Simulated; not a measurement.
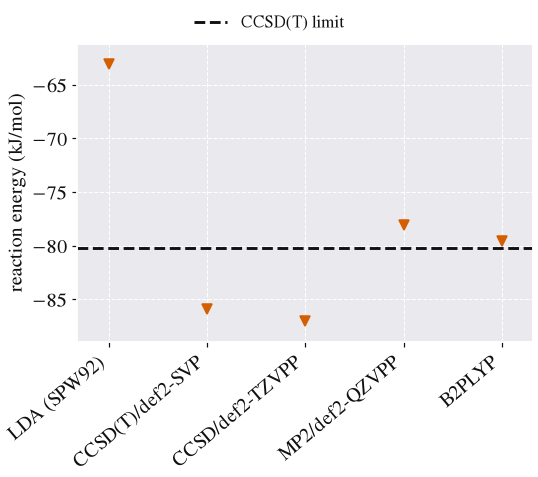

Electronic reaction energy of SiHSF₃ (F[Si](F)(F)S) + SiH₄O₃ (O[SiH](O)O) → Si₂H₃O₃F₃ (O[SiH](O)O[Si](F)(F)F) + H₂S (S) (SMILES in brackets) at several levels (functionals in def2-TZVPP unless a basis is named), isolated molecules at PBE0-D4 triple-zeta geometries, minima by their frequencies, no zero-point or thermal terms. The line is frozen-core CCSD(T) at the basis limit (MP2 extrapolated from triple and quadruple zeta, plus CCSD(T) less MP2 in a smaller set). B2PLYP holds a correlation term that converges slowly with the basis, so part of the distance to the limit is basis error. No dispersion term is added to B2PLYP. The distance of CCSD(T)/def2-SVP, CCSD/def2-TZVPP and MP2/def2-QZVPP to the limit includes basis error.

Q: Which level comes closest to the line (CCSD(T) limit), and which misses most?

A: Closest B2PLYP (−79.6 kJ/mol), against −80.2 kJ/mol; farthest LDA (SPW92) (−63.1 kJ/mol).

Q: What range do the values span, the line included?

A: From −87.1 kJ/mol (CCSD/def2-TZVPP) to −63.1 kJ/mol (LDA (SPW92)).

Note: one conformer of each flexible molecule.
